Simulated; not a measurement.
# K3Se2: a trial structure relaxed

Where does K3Se2 go from the start given, anti-A-type sesquioxide type (P-3m1, No. 164)?

Method: DFT PBE, scalar-relativistic, plane waves, PAW.

**1. The structure to begin with**

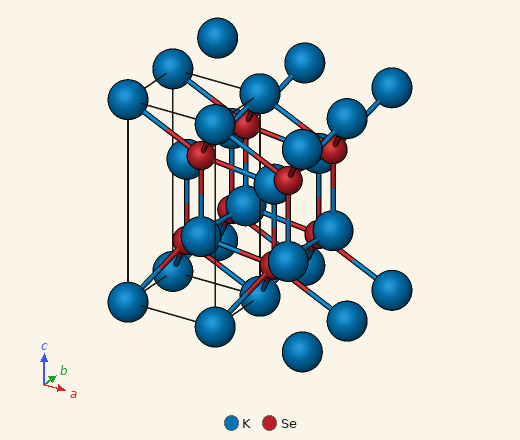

The starting structure, seen slightly off an axis (potassium blue, selenium red). 2×2×1 cells are drawn. Atoms on the faces are drawn again on the opposite ones.

Structure file:

```
CELL_PARAMETERS angstrom
4.90065 0.00000 0.00000
-2.45032 4.24409 0.00000
0.00000 0.00000 7.62461
ATOMIC_POSITIONS crystal
K 0.00000 0.00000 0.00000
K 0.33333 0.66667 0.64500
K 0.66667 0.33333 0.35500
Se 0.33333 0.66667 0.24500
Se 0.66667 0.33333 0.75500
```

**2. A first look at the start**

File input.yaml:

```yaml
crystal:
  lattice:
    - [4.900649064, 0.0, 0.0]
    - [-2.450324532, 4.2440865844, 0.0]
    - [0.0, 0.0, 7.624613899]
  atoms:
    - { symbol: K, position: [0.0, 0.0, 0.0] }
    - { symbol: K, position: [0.3333333333, 0.6666666667, 0.645] }
    - { symbol: K, position: [0.6666666667, 0.3333333333, 0.355] }
    - { symbol: Se, position: [0.3333333333, 0.6666666667, 0.245] }
    - { symbol: Se, position: [0.6666666667, 0.3333333333, 0.755] }
basis:
  ecutwfc: 420
kpoints:
  mp_grid: { grid: [6, 6, 4] }
hamiltonian:
  xc: pbe
scf:
  occupations: { method: gaussian, width: 0.1 }
  lower_state_search: "off"
output:
  forces: true
  stress: true
  eigenvalues: true
```

Command:

```
$ dft run input.yaml --threads 1 --pin off --max-ram 2560MiB --backend cpu --events-out ev --progress --plain --runs-dir out
```

What it wrote, shortened:

```text
[...]
SCF converged after 9 iterations
Free energy (F): -15555.033407 eV
[...]
E sigma→0 (E₀):  -15554.997000 eV
Entropy (-TS):   -0.072814 eV (-14.563 meV/atom)
Fermi energy:    3.816185 eV
[...]
--- Forces (eV/Å), atoms counted from 1 ---
  atom   1  K      0.00000000    -0.00000000     0.00000000
  atom   2  K      0.00000000     0.00000000     0.09052458
  atom   3  K      0.00000000    -0.00000000    -0.09052458
  atom   4  Se    -0.00000000    -0.00000000    -0.93093025
  atom   5  Se    -0.00000000     0.00000000     0.93093025
[...]
--- Stress (GPa, compression-positive) ---
        6.340279      -0.000000       0.000000
       -0.000000       6.340279       0.000000
        0.000000       0.000000       4.500611
  P = ⅓ Tr σ = 5.7271 GPa (57.271 kbar)
--- Band table (eV; the first three rows and the last of 24) ---
[...]
```

It took 7.4 s on 1 thread of Arm Neoverse V2, shared host; peak memory 0.43 GiB.

From the probe: pressure 5.7 GPa, largest force 0.93 eV/Å, gap on this mesh none (metal). Stress or forces are large, so a loose relaxation on a coarse mesh comes first.

**3. Coarse relaxation**

Changes to input.yaml since step 2:

```diff
@@ -14,3 +14,3 @@
 kpoints:
-  mp_grid: { grid: [6, 6, 4] }
+  mp_grid: { grid: [6, 6, 2] }
 hamiltonian:
@@ -24 +24,6 @@
   eigenvalues: true
+relax:
+  adjacent_minimum: "off"
+  f_tol: 0.04
+  max_steps: 70
+  cell: { stress_tol: 0.4 }
```

Command:

```
$ dft run input.yaml --threads 1 --pin off --max-ram 2560MiB --backend cpu --events-out ev --progress --plain --runs-dir out
```

What it wrote:

```text
Warning: RAYON_NUM_THREADS=1 ignored (pool sized by the plan → 1); use --threads N
Engine: dft, aarch64-unknown-linux-gnu
Pseudopotentials: kind: paw
Pseudopotential: K, paw, valence charge 9, recommended cutoff 420 eV (normal), K.paw
Pseudopotential: Se, paw, valence charge 16, recommended cutoff 420 eV (normal), Se.paw
Functional definition: PBE
  parameter kappa = 0.804
  parameter beta = 0.06672455060314922
  exchange = pbe_x(kappa = kappa, mu = beta*pi^2/3)
  correlation = pbe_c(beta = beta)
Crystal: 5 atoms, lattice volume = 158.583 Å³
Basis set: ecut = 420 eV, 3103 PW (Γ), exchange–correlation on 72×72×108 points (8 copies of the dense FFT grid, shifted against one another)
Bands: 36, of which v1, the nominal top of the filled ones, is band 30 counted from 1 (29 counted from 0)
Symmetry: 12 space group operations
Space group: P-3m1 (ITA 164), of the structure as read, at distance tolerance 5.4e-5 Å
k-points: 14 of 72
Non-local potential: K, projectors of the file, l = 0: 3, l = 1: 2, l = 2: 2
Non-local potential: Se, projectors of the file, l = 0: 2, l = 1: 2, l = 2: 3, l = 3: 1
PAW form: soft (Blöchl's): semilocal exchange-correlation on the pseudo side does not see the compensation charge
PAW one-centre angular grid: K, 110 points (default); XC on 64 Gauss nodes
PAW one-centre angular grid: Se, 590 points (default); XC on 64 Gauss nodes
Initial density: superposition of atomic densities (neutral atoms: chi_scale 0, normalization atom), corrected by the library's trained network
Initial wavefunctions: pseudopotential atomic-orbital guess
Functional: x = pbe(κ = 0.804, μ = 0.2195149727645171), c = pbe(β = 0.06672455060314922)
SCF iter   1: F=—  HF=-15555.044527 eV  |F-HF|=—  |Δ(HF+E_count)|=         —  Δρ=2.65e-3  dr2=1.32e-2  ethr=1.77e-3  ⟨swp⟩=8.4  Hψ=2152  notcnv=0
preconditioner: auto → LDOS  [metal: Δε(μ)=0.039 eV  Ē_g=13.516 eV  σ=0.100 eV  W_gap=0.21  n_scr=34 (ndim 8)  ℏωp=16.9 eV  f_vac=0.122  D(μ)=12.74/eV (n_scr^D=134)  β→1.0]
SCF iter   2: F=—  HF=-15555.041591 eV  |F-HF|=—  |Δ(HF+E_count)|=   2.94e-3  Δρ=3.17e-3  dr2=1.57e-2  ethr=2.24e-5  ⟨swp⟩=2.0  Hψ=856  notcnv=0
SCF iter   3: F=—  HF=-15555.038335 eV  |F-HF|=—  |Δ(HF+E_count)|=   3.26e-3  Δρ=2.30e-4  dr2=1.17e-4  ethr=2.24e-5  ⟨swp⟩=2.0  Hψ=599  notcnv=0
SCF iter   4: F=—  HF=-15555.038351 eV  |F-HF|=—  |Δ(HF+E_count)|=   1.61e-5  Δρ=1.37e-4  dr2=3.93e-5  ethr=1.98e-7  ⟨swp⟩=2.0  Hψ=717  notcnv=0
SCF iter   5: F=—  HF=-15555.038364 eV  |F-HF|=—  |Δ(HF+E_count)|=   1.32e-5  Δρ=6.18e-5  dr2=9.34e-6  ethr=6.65e-8  ⟨swp⟩=2.0  Hψ=722  notcnv=0
SCF iter   6: F=—  HF=-15555.038365 eV  |F-HF|=—  |Δ(HF+E_count)|=   1.30e-6  Δρ=3.55e-5  dr2=3.19e-6  ethr=1.58e-8  ⟨swp⟩=2.0  Hψ=721  notcnv=0
SCF iter   7: F=—  HF=-15555.038365 eV  |F-HF|=—  |Δ(HF+E_count)|=   6.06e-7  Δρ=1.10e-5  dr2=4.11e-7  ethr=5.40e-9  ⟨swp⟩=2.0  Hψ=721  notcnv=0
SCF iter   8: F=—  HF=-15555.038365 eV  |F-HF|=—  |Δ(HF+E_count)|=   6.34e-9  Δρ=5.61e-6  dr2=1.49e-7  ethr=1.69e-10  ⟨swp⟩=8.9  Hψ=2123  notcnv=0
SCF iter   9: F=-15555.038365 eV  HF=-15555.038365 eV  |F-HF|=1.41e-9  |Δ(HF+E_count)|=   1.35e-8  Δρ=2.01e-6  dr2=1.04e-8  ethr=1.69e-10  ⟨swp⟩=4.1  Hψ=1495  notcnv=0
SCF 1 converged in 9 iterations: F = -15555.038365 eV  dr2 = 1.04e-8
relax step   1: F+E_penalty+E_count = -15555.03836479 eV  Δ(F+E_penalty+E_count) = +0.000e0 eV  max|allowed force component| = 9.323e-1 eV/Å  Δτ_max = 0.0000 Å  P = +5.707 GPa  Ω = 158.583 Å³  (9 SCF iters, dr2 threshold 1.00e-7 eV, accepted)
Crystal: 5 atoms, lattice volume = 177.407 Å³
Basis set: ecut = 420 eV, 3523 PW (Γ), exchange–correlation on 72×72×108 points (8 copies of the dense FFT grid, shifted against one another)
Initial density: handed on by an earlier stage of this run
Initial wavefunctions: those handed on with the density
iter 1 solved again at ethr=4.58e-4 eV; its pass at ethr=3.10e-3 eV (dr2=2.70e-1 eV) is discarded
SCF iter   1: F=—  HF=-15555.762091 eV  |F-HF|=—  |Δ(HF+E_count)|=         —  Δρ=1.42e-2  dr2=2.71e-1  ethr=4.58e-4  ⟨swp⟩=1.0  Hψ=3259  notcnv=0
preconditioner: auto → LDOS  [metal: Δε(μ)=0.034 eV  Ē_g=13.364 eV  σ=0.100 eV  W_gap=0.19  n_scr=34 (ndim 8)  ℏωp=16.0 eV  f_vac=0.155  D(μ)=11.78/eV (n_scr^D=122)  β→1.0]
SCF iter   2: F=—  HF=-15555.736205 eV  |F-HF|=—  |Δ(HF+E_count)|=   2.59e-2  Δρ=8.71e-3  dr2=2.05e-1  ethr=4.58e-4  ⟨swp⟩=3.2  Hψ=1092  notcnv=0
SCF iter   3: F=—  HF=-15555.676573 eV  |F-HF|=—  |Δ(HF+E_count)|=   5.96e-2  Δρ=1.32e-3  dr2=6.30e-3  ethr=3.48e-4  ⟨swp⟩=2.8  Hψ=720  notcnv=0
SCF iter   4: F=—  HF=-15555.676796 eV  |F-HF|=—  |Δ(HF+E_count)|=   2.23e-4  Δρ=7.45e-4  dr2=1.68e-3  ethr=1.07e-5  ⟨swp⟩=2.0  Hψ=585  notcnv=0
SCF iter   5: F=—  HF=-15555.676915 eV  |F-HF|=—  |Δ(HF+E_count)|=   1.19e-4  Δρ=3.93e-4  dr2=5.18e-4  ethr=2.85e-6  ⟨swp⟩=2.0  Hψ=604  notcnv=0
SCF iter   6: F=—  HF=-15555.676990 eV  |F-HF|=—  |Δ(HF+E_count)|=   7.54e-5  Δρ=1.22e-4  dr2=3.32e-5  ethr=8.77e-7  ⟨swp⟩=2.9  Hψ=872  notcnv=0
SCF iter   7: F=—  HF=-15555.676962 eV  |F-HF|=—  |Δ(HF+E_count)|=   2.87e-5  Δρ=4.67e-5  dr2=6.74e-6  ethr=5.63e-8  ⟨swp⟩=2.0  Hψ=924  notcnv=0
SCF iter   8: F=—  HF=-15555.676961 eV  |F-HF|=—  |Δ(HF+E_count)|=   4.17e-7  Δρ=1.74e-5  dr2=9.72e-7  ethr=1.14e-8  ⟨swp⟩=2.0  Hψ=924  notcnv=0
SCF iter   9: F=-15555.676962 eV  HF=-15555.676962 eV  |F-HF|=1.35e-8  |Δ(HF+E_count)|=   4.15e-7  Δρ=5.60e-6  dr2=7.48e-8  ethr=8.47e-10  ⟨swp⟩=8.4  Hψ=2405  notcnv=0
SCF 2 converged in 9 iterations: F = -15555.676962 eV  dr2 = 7.48e-8
relax step   2: F+E_penalty+E_count = -15555.67696155 eV  Δ(F+E_penalty+E_count) = -6.386e-1 eV  max|allowed force component| = 1.227e-1 eV/Å  Δτ_max = 0.1932 Å  P = +1.601 GPa  Ω = 177.407 Å³  energy of the carried Pulay correction = -3.623e-4 eV  (9 SCF iters, dr2 threshold 5.00e-7 eV, accepted)
Crystal: 5 atoms, lattice volume = 187.008 Å³
Basis set: ecut = 420 eV, 3667 PW (Γ), exchange–correlation on 72×72×108 points (8 copies of the dense FFT grid, shifted against one another)
iter 1 solved again at ethr=1.10e-4 eV; its pass at ethr=3.10e-3 eV (dr2=6.51e-2 eV) is discarded
SCF iter   1: F=—  HF=-15555.806341 eV  |F-HF|=—  |Δ(HF+E_count)|=         —  Δρ=4.64e-3  dr2=6.41e-2  ethr=1.10e-4  ⟨swp⟩=2.0  Hψ=2889  notcnv=0
preconditioner: auto → LDOS  [metal: Δε(μ)=0.006 eV  Ē_g=13.339 eV  σ=0.100 eV  W_gap=0.03  n_scr=34 (ndim 8)  ℏωp=15.6 eV  f_vac=0.157  D(μ)=11.73/eV (n_scr^D=110)  β→1.0]
SCF iter   2: F=—  HF=-15555.798173 eV  |F-HF|=—  |Δ(HF+E_count)|=   8.17e-3  Δρ=4.44e-3  dr2=3.57e-2  ethr=1.09e-4  ⟨swp⟩=2.2  Hψ=841  notcnv=0
SCF iter   3: F=—  HF=-15555.789176 eV  |F-HF|=—  |Δ(HF+E_count)|=   9.00e-3  Δρ=8.82e-4  dr2=3.89e-3  ethr=6.05e-5  ⟨swp⟩=2.1  Hψ=732  notcnv=0
SCF iter   4: F=—  HF=-15555.789035 eV  |F-HF|=—  |Δ(HF+E_count)|=   1.41e-4  Δρ=4.70e-4  dr2=8.45e-4  ethr=6.60e-6  ⟨swp⟩=2.0  Hψ=922  notcnv=0
SCF iter   5: F=—  HF=-15555.789118 eV  |F-HF|=—  |Δ(HF+E_count)|=   8.29e-5  Δρ=2.07e-4  dr2=1.66e-4  ethr=1.43e-6  ⟨swp⟩=2.0  Hψ=735  notcnv=0
SCF iter   6: F=—  HF=-15555.789167 eV  |F-HF|=—  |Δ(HF+E_count)|=   4.88e-5  Δρ=6.13e-5  dr2=9.81e-6  ethr=2.81e-7  ⟨swp⟩=2.0  Hψ=924  notcnv=0
SCF iter   7: F=—  HF=-15555.789169 eV  |F-HF|=—  |Δ(HF+E_count)|=   2.70e-6  Δρ=3.52e-5  dr2=3.60e-6  ethr=1.66e-8  ⟨swp⟩=2.0  Hψ=924  notcnv=0
SCF iter   8: F=-15555.789172 eV  HF=-15555.789172 eV  |F-HF|=1.38e-7  |Δ(HF+E_count)|=   2.44e-6  Δρ=8.28e-6  dr2=2.78e-7  ethr=8.47e-10  ⟨swp⟩=6.4  Hψ=2685  notcnv=0
SCF 3 converged in 8 iterations: F = -15555.789172 eV  dr2 = 2.78e-7
relax step   3: F+E_penalty+E_count = -15555.78917155 eV  Δ(F+E_penalty+E_count) = -1.122e-1 eV  max|allowed force component| = 1.108e-1 eV/Å  Δτ_max = 0.0676 Å  P = +0.430 GPa  Ω = 187.008 Å³  energy of the carried Pulay correction = -5.320e-4 eV  (8 SCF iters, dr2 threshold 5.00e-7 eV, accepted)
[... 13 lines left out ...]
relax step   4: F+E_penalty+E_count = -15555.85571158 eV  Δ(F+E_penalty+E_count) = -6.654e-2 eV  max|allowed force component| = 4.250e-2 eV/Å  Δτ_max = 0.1524 Å  P = -0.256 GPa  Ω = 192.608 Å³  energy of the carried Pulay correction = -6.268e-4 eV  (8 SCF iters, dr2 threshold 5.00e-7 eV, accepted)
[... 13 lines left out ...]
relax step   5: F+E_penalty+E_count = -15555.88546126 eV  Δ(F+E_penalty+E_count) = -2.975e-2 eV  max|allowed force component| = 5.810e-2 eV/Å  Δτ_max = 0.1274 Å  P = -0.488 GPa  Ω = 192.335 Å³  energy of the carried Pulay correction = -6.222e-4 eV  (8 SCF iters, dr2 threshold 5.00e-7 eV, accepted)
[... 12 lines left out ...]
relax step   6: F+E_penalty+E_count = -15555.89722300 eV  Δ(F+E_penalty+E_count) = -1.176e-2 eV  max|allowed force component| = 6.266e-2 eV/Å  Δτ_max = 0.0553 Å  P = +0.188 GPa  Ω = 183.760 Å³  energy of the carried Pulay correction = -4.757e-4 eV  (7 SCF iters, dr2 threshold 5.00e-7 eV, accepted)
[... 11 lines left out ...]
relax step   7: F+E_penalty+E_count = -15555.90097942 eV  Δ(F+E_penalty+E_count) = -3.756e-3 eV  max|allowed force component| = 2.058e-2 eV/Å  Δτ_max = 0.0445 Å  P = +0.076 GPa  Ω = 184.265 Å³  energy of the carried Pulay correction = -4.845e-4 eV  (6 SCF iters, dr2 threshold 2.45e-7 eV, accepted)
Basis set: ecut = 420 eV, 3599 PW (Γ), exchange–correlation on 80×80×96 points (8 copies of the dense FFT grid, shifted against one another)
Initial wavefunctions: pseudopotential atomic-orbital guess (no wavefunctions were taken with the density)
iter 1 solved again at ethr=1.22e-7 eV; its pass at ethr=3.10e-3 eV (dr2=7.19e-5 eV) is discarded
SCF iter   1: F=—  HF=-15555.883686 eV  |F-HF|=—  |Δ(HF+E_count)|=         —  Δρ=8.58e-4  dr2=4.01e-5  ethr=1.22e-7  ⟨swp⟩=3.3  Hψ=3428  notcnv=0
preconditioner: auto → LDOS  [metal: Δε(μ)=0.027 eV  Ē_g=13.492 eV  σ=0.100 eV  W_gap=0.15  n_scr=34 (ndim 8)  ℏωp=15.7 eV  f_vac=0.158  D(μ)=11.39/eV (n_scr^D=108)  β→1.0]
SCF iter   2: F=—  HF=-15555.905544 eV  |F-HF|=—  |Δ(HF+E_count)|=   2.19e-2  Δρ=7.85e-5  dr2=1.36e-5  ethr=6.79e-8  ⟨swp⟩=2.0  Hψ=924  notcnv=0
SCF iter   3: F=—  HF=-15555.905454 eV  |F-HF|=—  |Δ(HF+E_count)|=   9.03e-5  Δρ=4.62e-5  dr2=4.07e-7  ethr=2.30e-8  ⟨swp⟩=2.0  Hψ=922  notcnv=0
SCF iter   4: F=—  HF=-15555.905625 eV  |F-HF|=—  |Δ(HF+E_count)|=   1.71e-4  Δρ=7.27e-6  dr2=1.63e-7  ethr=6.90e-10  ⟨swp⟩=2.0  Hψ=921  notcnv=0
SCF iter   5: F=—  HF=-15555.905625 eV  |F-HF|=—  |Δ(HF+E_count)|=   3.45e-7  Δρ=4.42e-6  dr2=5.29e-8  ethr=2.76e-10  ⟨swp⟩=2.4  Hψ=802  notcnv=0
SCF iter   6: F=—  HF=-15555.905625 eV  |F-HF|=—  |Δ(HF+E_count)|=   1.43e-8  Δρ=1.40e-6  dr2=7.83e-9  ethr=8.97e-11  ⟨swp⟩=2.0  Hψ=587  notcnv=0
SCF iter   7: F=-15555.905625 eV  HF=-15555.905625 eV  |F-HF|=1.22e-10  |Δ(HF+E_count)|=   1.61e-9  Δρ=5.74e-7  dr2=8.59e-10  ethr=5.42e-12  ⟨swp⟩=5.4  Hψ=1733  notcnv=0
SCF 8 converged in 7 iterations: F = -15555.905625 eV  dr2 = 8.59e-10
relax step   8: F+E_penalty+E_count = -15555.90562503 eV  Δ(F+E_penalty+E_count) = -4.646e-3 eV  max|allowed force component| = 2.080e-2 eV/Å  Δτ_max = 0.0000 Å  P = +0.136 GPa  Ω = 184.265 Å³  stress off target by 1.68e-1 GPa  SCF on the basis re-selected at this cell (its energy is not comparable with the rows above)  (7 SCF iters)
basis re-selected at this cell: Δ(F+E_penalty+E_count) = -4.646e-3 eV, ΔP = +0.060 GPa vs the last step (what re-selecting the basis moved, of the pressure what is left beyond the Pulay correction that the steps carried, after the strain that the cell walked since its last selection, with what the two solves' SCF thresholds leave and, on support functions, any second-order correction that the steps lacked; it is no measure of the basis error at this ecutwfc). The dense FFT grid was sized anew with the basis: this SCF ran on 40×40×48 points, the steps before it on 36×36×54, so part of this shift can come from that change (see relax.cell in the input reference). This SCF's stress stands 1.68e-1 GPa from its target on what of the cell is left free (relax.cell.stress_tol is 4.00e-1 GPa) and its largest allowed force component is 2.08e-2 eV/Å (relax.f_tol is 4.00e-2 eV/Å): within both
SCF converged after 7 iterations
Free energy (F): -15555.905625 eV
Harris-Foulkes:  -15555.905625 eV  (|F-HF|=1.22e-10)
Internal energy: -15555.848761 eV  (E = F + TS)
E sigma→0 (E₀):  -15555.877193 eV
Entropy (-TS):   -0.056865 eV (-11.373 meV/atom)
Fermi energy:    2.934589 eV
--- Per-component energies (eV) ---
  E_band       = -1189.714716
  E_kinetic    = 999.920951
  E_local      = -7802.378974  (includes V_loc(G=0)·N_el)
  E_nonlocal   = -1153.785173
  E_hartree    = 3553.238020
  E_xc         = -614.135292
  E_vxc        = -691.204547  (∫ρ·V_xc dr)
  E_paw        = -6168.121602  (= ΣΔE_a)
  E_vpaw       = 351.257515  (= ΣTr[D̂ρ^β])
  E_aug_tail   = -0.001171  (compensation charges beyond the density's cutoff)
  E_ewald      = -4370.585519
  E_smearing   = -0.056865  (= −TS)
  E_closure    = 0.000000  (closes the sum)
  Σ components = -15555.905625   (vs F -15555.905625, Δ=0.00e0)
--- Forces (eV/Å), atoms counted from 1 ---
  atom   1  K      0.00000000     0.00000000     0.00000000
  atom   2  K     -0.00000000     0.00000000     0.00275778
  atom   3  K      0.00000000    -0.00000000    -0.00275778
  atom   4  Se    -0.00000000     0.00000000     0.02079794
  atom   5  Se     0.00000000    -0.00000000    -0.02079794
  max |Σ_I F_I| component: 2.31e-18 eV/Å
--- Stress (GPa, compression-positive) ---
        0.168438       0.000000       0.000000
        0.000000       0.168438      -0.000000
        0.000000      -0.000000       0.070603
  P = ⅓ Tr σ = 0.1358 GPa (1.358 kbar)
--- Band table (eV; the first three rows and the last of 14) ---
  k-point 0: bands = ["-42.5962", "-42.5961", "-42.5779", "-42.5779", "-42.5779", "-42.5779", "-42.5278", "-42.5278", "-42.5278", "-42.5278", "-26.5116", "-26.2288", "-26.2200", "-10.0998", "-10.0010", "-10.0010", "-9.7778", "-9.7765", "-9.7765", "-9.7163", "-9.7163", "-9.6977", "-7.6444", "-7.3920", "1.9915", "2.3246", "2.3246", "2.8144", "2.8144", "3.1126", "5.5373", "8.1575", "8.1575", "8.2956", "9.2420", "9.5978"]
  k-point 1: bands = ["-42.5962", "-42.5961", "-42.5779", "-42.5779", "-42.5779", "-42.5779", "-42.5278", "-42.5278", "-42.5278", "-42.5278", "-26.5115", "-26.2296", "-26.2193", "-10.0942", "-10.0027", "-10.0027", "-9.7743", "-9.7623", "-9.7531", "-9.7531", "-9.7379", "-9.7379", "-7.5144", "-7.4098", "2.0113", "2.3068", "2.3068", "2.3833", "2.7963", "2.7963", "6.8828", "7.0106", "8.2852", "8.2852", "9.7714", "9.7714"]
  k-point 2: bands = ["-42.5962", "-42.5961", "-42.5779", "-42.5779", "-42.5779", "-42.5779", "-42.5278", "-42.5278", "-42.5278", "-42.5278", "-26.5112", "-26.2284", "-26.2205", "-10.1041", "-10.0179", "-10.0078", "-9.7797", "-9.7702", "-9.7588", "-9.7457", "-9.7188", "-9.6987", "-7.5921", "-7.3895", "2.0537", "2.2670", "2.3434", "2.6080", "2.8307", "3.0936", "6.0330", "8.1285", "8.2139", "8.4046", "8.7696", "9.3220"]
  k-point 13: bands = ["-42.5961", "-42.5961", "-42.5779", "-42.5779", "-42.5779", "-42.5779", "-42.5278", "-42.5278", "-42.5278", "-42.5278", "-26.5099", "-26.2247", "-26.2247", "-10.1061", "-10.0872", "-10.0872", "-9.7877", "-9.7877", "-9.7601", "-9.7394", "-9.7041", "-9.7041", "-7.3532", "-7.3532", "1.8650", "1.8650", "2.0819", "2.7632", "2.8970", "2.8970", "7.2600", "8.1440", "8.7947", "8.7947", "9.4074", "9.4074"]
--- Relaxed structure (7 steps of the walk, 7 accepted, 1 SCFs on fresh bases) ---
  F+E_penalty+E_count = -15555.90562503 eV   max|allowed force component| = 2.080e-2 eV/Å   (the final SCF, on the basis selected at the relaxed cell)
  cell:  # Å, volume = 184.2645 Å³
    - [5.567758669706987, -1.033836849516612e-34, -1.7437150829637062e-34]
    - [-2.7838793348534936, 4.821820450107302, 5.703431869472822e-18]
    - [-3.119878039930959e-33, 1.0246366335582373e-17, 6.863572905117939]
  atoms:
    - { symbol: K, position: [4.424271105870421e-35, 1.5126379619221862e-35, -1.82012990974331e-19] }
    - { symbol: K, position: [0.33333333333333326, 0.6666666666666665, 0.6968248079947609] }
    - { symbol: K, position: [0.6666666666666666, 0.33333333333333326, 0.3031751920052394] }
    - { symbol: Se, position: [0.33333333333333326, 0.6666666666666665, 0.20655722302050042] }
    - { symbol: Se, position: [0.6666666666666666, 0.33333333333333326, 0.7934427769794996] }
```

Wall time 43 s (1 thread of Arm Neoverse V2, shared host); peak memory 0.43 GiB.

Relaxation path:

```csv
step,energy from step 1 (eV/cell),largest force component (eV/Å),pressure (GPa),volume (Å³)
1,0.0000,0.9323,5.71,158.58
2,-0.6386,0.1227,1.60,177.41
3,-0.7508,0.1108,0.43,187.01
4,-0.8173,0.0425,-0.26,192.61
5,-0.8471,0.0581,-0.49,192.34
6,-0.8589,0.0627,0.19,183.76
7,-0.8626,0.0206,0.08,184.26
8,-0.8673,0.0208,0.14,184.26
```

Step 1 is the start. Step 8 repeats the geometry before it on a plane-wave basis chosen anew for that cell, so its energy need not be comparable with the rows above.

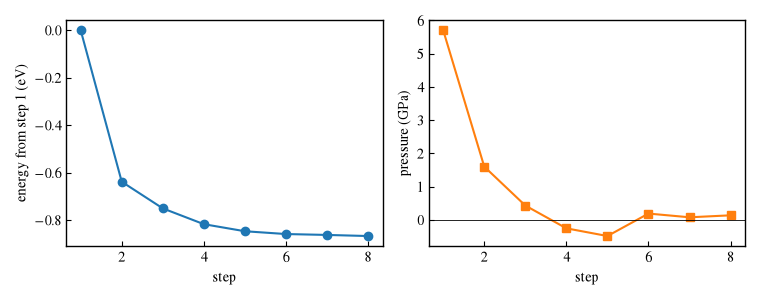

Energy and pressure along the relaxation.

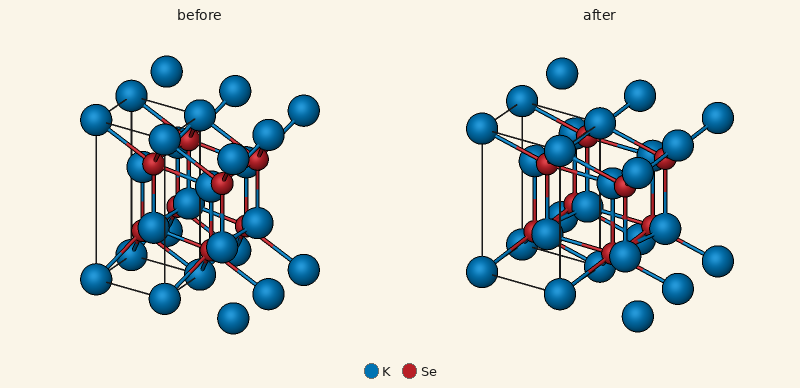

The structure before (left) and after (right) the relaxation, drawn at the same scale.

|  | before | after | change |
| --- | --- | --- | --- |
| a (Å) | 4.901 | 5.568 | +13.6 % |
| b (Å) | 4.901 | 5.568 | +13.6 % |
| c (Å) | 7.625 | 6.864 | -10.0 % |
| volume (Å³/atom) | 31.72 | 36.85 | +16.2 % |
| shortest distance (Å) | 2.951 | 3.282 | +11.2 % |
| space group (0.01 Å) | P-3m1 | P-3m1 | same |

The run keeps the 12 symmetry operations of the start, so it could not have lowered the symmetry.

[end of part 1 of 2]
